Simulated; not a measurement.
**H4OSi···H2: density, localisation and related maps**

```xyz
8

Si   -0.4431    0.4689   -0.2034
O    -0.2769   -0.4189    1.2106
H    -1.0301   -0.3774    1.8255
H     0.8251    0.2435   -0.9553
H    -0.6203    1.9350    0.0700
H    -1.6127    0.0063   -1.0240
H     2.2174   -2.5508    2.1244
H     1.6710   -2.0758    1.9202
```

Level of theory: RKS PBE/def2-mTZVP.

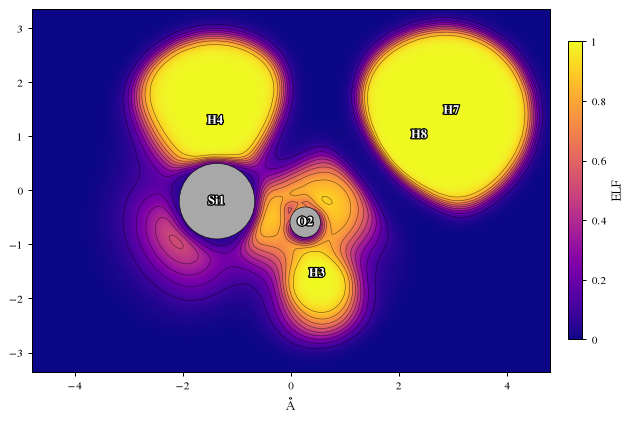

Figure 1. Electron localisation function on the plane of atoms Si1, O2 and H3. Grey discs cover the atomic cores.

What does the map show?

Answer. The section cuts through Si, O and H sites.
O2···H8 (2.65 Å): the ELF dips to about 0 between them; a weak contact between the two molecules.
Si–O (1.68 Å): the ELF peaks at about 0.90 between the atoms (a polar covalent bond).
H–H (0.75 Å): the ELF is about 1 at the midpoint.
O–H (0.97 Å): the ELF climbs to about 1 towards the hydrogen, as it does in any bond to H; a covalent bond by its length.
Si–H (1.49 Å): the ELF climbs to about 1 towards the hydrogen.
The ELF also peaks beside O2, away from the bonds: lone-pair regions.

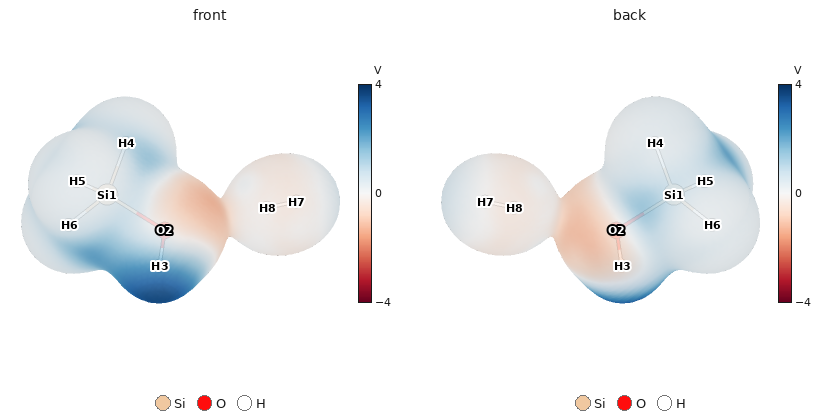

Figure 2. The electrostatic potential painted on the density surface at 0.004 e/bohr³, seen from the front and from behind; red is negative and blue positive.

Which sites attract a positive test charge, and which a negative one?

Answer. A positive charge is drawn to the negative regions and a negative charge to the positive ones. The most negative region (about −1.2 V, or −28 kcal/mol for a unit charge) lies over O2, the most positive (about +3.6 V, or +83 kcal/mol for a unit charge) over H3. O2 is a likely acceptor of a hydrogen bond.

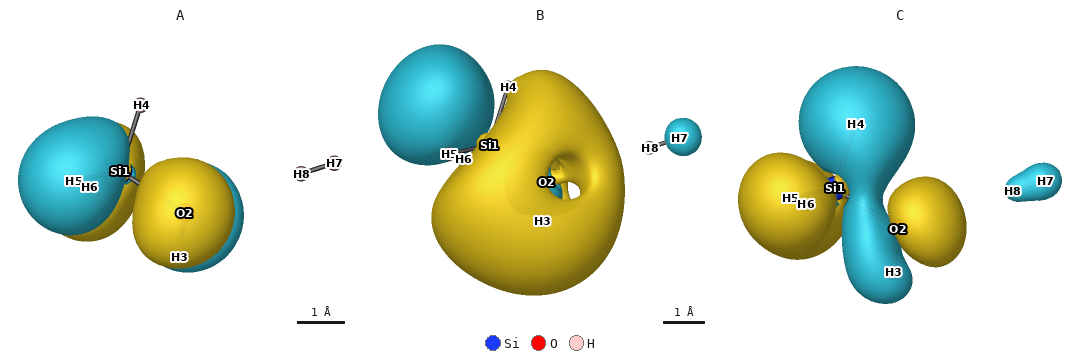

Figure 3. Three frontier orbitals at ±0.06 Å⁻³ᐟ² (yellow and cyan are the two phases), in no order.

Which picture is the HOMO−1, the HOMO and the LUMO?

Answer. C is the HOMO−1 (−8.02 eV). Its weight (Hirshfeld) is mainly on O2 (about 30 %), Si1 (about 30 %), H4 (about 20 %), H5 (about 10 %) and H6 (about 10 %). A is the HOMO (−7.22 eV). It lies mainly on O2 (about 55 %), Si1 (about 20 %), H6 (about 10 %) and H5 (about 10 %). B is the LUMO (−0.95 eV). It lies mainly on Si1 (about 50 %), H3 (about 20 %) and O2 (about 15 %).

What is the HOMO–LUMO gap?

Answer. 6.27 eV between the orbital energies.

Timing: a run of the PBE/def2-mTZVP relaxation behind this (8 atoms in its input) took 36 s of wall time on one thread of Intel Xeon Platinum 8259CL (Skylake/Cascade Lake), with a peak memory of 0.13 GiB. Command: `dft run input.yaml --threads 1 --pin off --max-ram 2048MiB --backend cpu --events-out ev --progress --plain --runs-dir out`. The host was shared, and the program was a development build.
